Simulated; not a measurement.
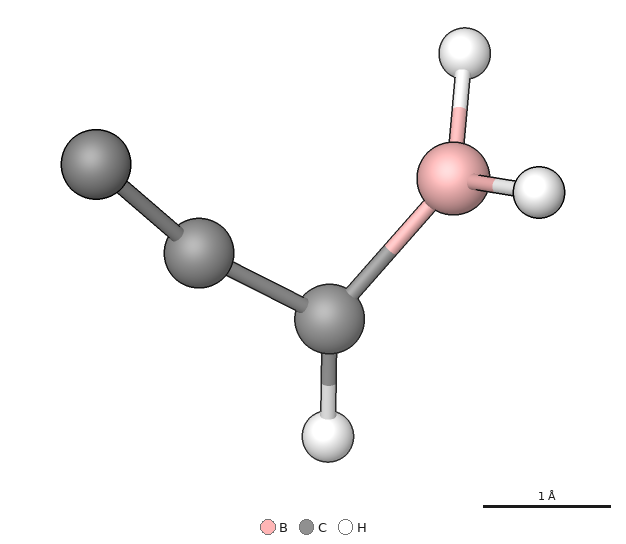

Rendered structure (ball-and-stick style). Every bond is drawn as one stick, whatever its order.

The computed structure is the end point of a PBE-D4/def2-SVP optimisation. No frequency run is at hand to confirm it as a minimum.

Which formula does it have?

C₃H₃B, 7 atoms: 3 carbon, 3 hydrogen and 1 boron.

What is the point group of this geometry?

Cs.

How many sets of symmetry-equivalent atoms are there?

6: 1 B, 1 C, 1 C, 1 C, 1 H, 2 H.

How many bonds of each kind are drawn?

2 C–C, 2 B–H, 1 C–H, 1 C–B. Sticks follow a distance rule.

Timing: the run behind this (7 atoms in its input) took 16 s of wall time on 2 threads of Arm Neoverse V1. The host was shared, and the program was a development build.
